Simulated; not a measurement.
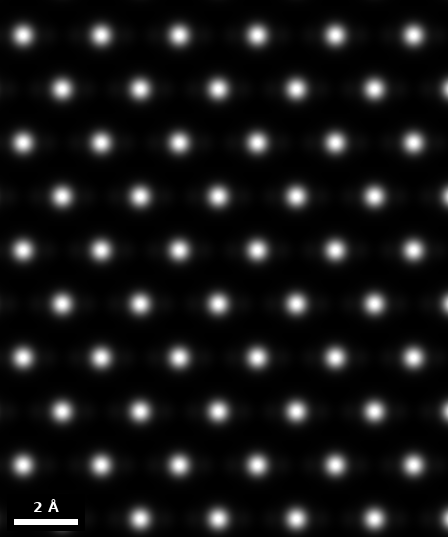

Z-contrast image of RaSi2 (I4_1/amd, No. 141). The image is simulated as a sum over atoms of Z^1.7, blurred by a 0.50 Å probe (no channelling). The probe carries 25 % of its weight in a tail 2.5 times as wide. Model: the end point of a relaxation at fixed volume with DFT PBEsol, scalar-relativistic, plane waves, PAW; the starting structure was generated, so it need not be a known form of this composition.

```
CELL_PARAMETERS angstrom
4.75736 0.00000 0.00000
0.00000 4.75736 0.00000
0.00000 0.00000 14.23213
ATOMIC_POSITIONS crystal
Ra 0.00000 0.00000 0.00000
Ra 0.00000 0.50000 0.25000
Si 0.00000 0.00000 0.41755
Si 0.50000 0.00000 0.16755
Si 0.50000 0.00000 0.33245
Si 0.50000 0.50000 0.08245
Ra 0.50000 0.50000 0.50000
Ra 0.50000 0.00000 0.75000
Si 0.50000 0.50000 0.91755
Si 0.00000 0.50000 0.66755
Si 0.00000 0.50000 0.83245
Si 0.00000 0.00000 0.58245
```

> Along which zone axis is the crystal seen: [110], [221], [101] or [210]? (Directions equivalent by symmetry count as one.)

[221]. The projected cells are 3.36 × 3.94 Å, 115° for [110]; 2.08 × 2.08 Å, 108° for [221]; 2.38 × 4.51 Å, 90° for [101]; 2.13 × 7.20 Å, 99° for [210], and the image repeats as the [221] one does.

Time and hardware: a run of the PBEsol fixed-volume relaxation behind this (6 atoms in its input) took 27 s of wall time on 4 threads of Arm Neoverse V1, with a peak memory of 1.1 GiB. The command was `dft run input.yaml --threads 4 --pin off --max-ram 8192MiB --backend cpu --events-out ev --progress --plain --runs-dir out`. The host was shared with other jobs. The program was a development build.
